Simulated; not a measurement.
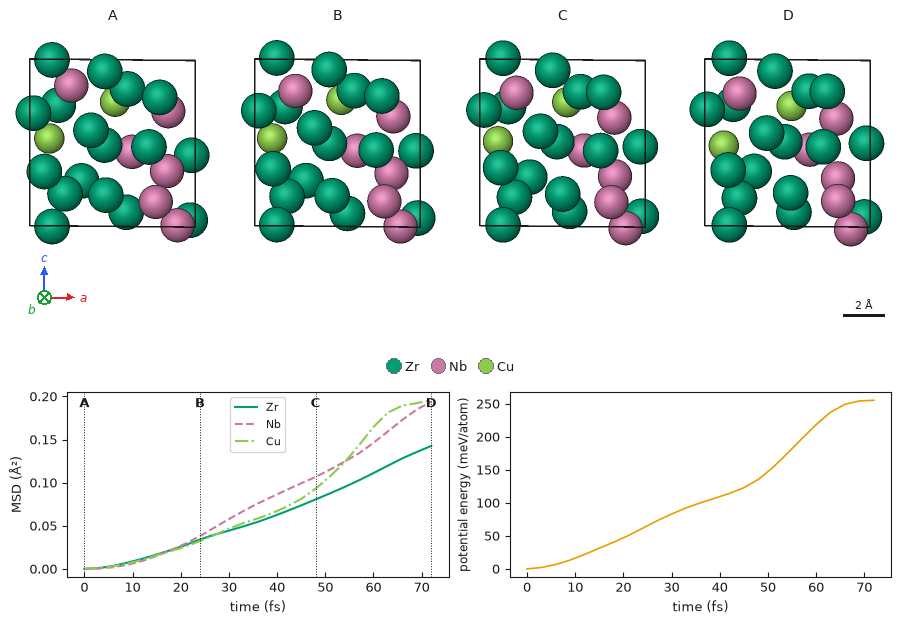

Molecular dynamics of an amorphous cell of composition Zr8Nb3Cu (24 atoms in the cell), 72 fs long. Frames (A at 0 fs, B at 24 fs, C at 48 fs, D at 72 fs) and the history of the run. The picture is a spheres-only view of the simulation cell, seen along the b axis.

All numbers below come from DFT PBE, scalar-relativistic, plane waves, PAW. Run with plane-wave cutoff 320 eV; k-point mesh 1 × 1 × 1; Fermi-Dirac smearing 0.278 eV; set temperature 3220 K; time step 3 fs.

Question: What do the frames and curves show?

Answer: The mean temperature in the second half is 2630 K (standard deviation 192 K). The potential energy still changes at the end, so equilibrium isn't shown. The potential energy in the second half lies on average 178 meV per atom above the first frame. The mean pressure there is 4.4 GPa. In the second half of the run the atoms are, in the root-mean-square, this far from where they began (common drift taken out): Nb 0.36 Å, Cu 0.36 Å, Zr 0.31 Å. The run lasts only 72 fs, too short to tell vibration from diffusion.

Limits of the set-up: the k-point mesh may be coarse for a cell with partly filled bands; the cutoff lies below the recommended one; the periodic images lie only 7.8 Å apart, so the values are limited by the cell's size.

The run took 2.2 min on 2 threads of Arm Neoverse V1, with other jobs on the host, peak memory 0.72 GiB.
